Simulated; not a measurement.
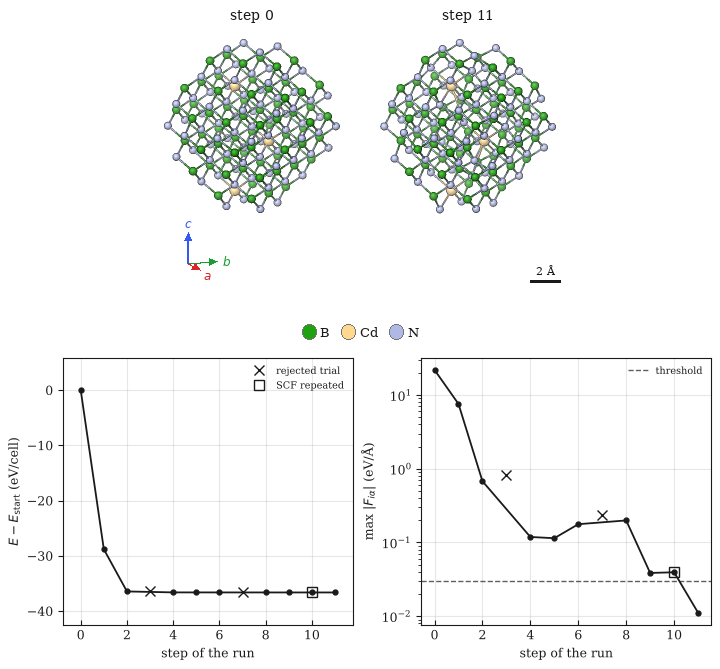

First and last geometry of a relaxation of a defect cell of composition B₃₀Cd₂N₃₂, with the history of the run. The picture is a ball-and-stick view of the atoms within 5.8 Å of the atom that moves most (axes of the cell of the calculation (origin shifted)), seen slightly off an axis.

Method: DFT, PBEsol, PAW, plane waves. (plane-wave cutoff 420 eV; k-point mesh 1 × 1 × 1; mesh shifted by (0.25, 0.25, 0.25); no spin polarisation; atoms relaxed in a fixed cell; force threshold 0.03 eV/Å; at most 80 steps)

Q: Did the run converge, and what did it change?

A: It converged. The atom that moves furthest is an N atom (0.41 Å along [−1 −1 1]). By element the largest moves are N 0.41 Å, B 0.10 Å, Cd 0.06 Å. The cell stays as it was. Near-neighbour distances that change, for instance: Cd–N 1.499 → 1.933 Å, Cd–N 1.541 → 1.927 Å, Cd–N 3.003 → 2.622 Å, Cd–N 1.565 → 1.936 Å. Bond angles that change, for instance: B–N–B 105.4° → 123.1°, B–N–Cd 111.6° → 96.5°, B–N–Cd 114.0° → 99.5°. Over 8 accepted moves (11 points after the start) the energy falls by 36.634 eV per cell of the calculation. Largest force component: 22 eV/Å at the start, 0.011 eV/Å at the end. The line search rejected the trial steps at points 3, 7 of the run. 1 step only repeated the SCF at the same geometry. Cost: 19 s on 1 × NVIDIA GB300 Max-Q with 8 threads of Arm Neoverse-V2, peak memory 1.7 GiB.

Limits of the set-up: the periodic images lie only 7.2 Å apart, so the values are limited by the cell's size.
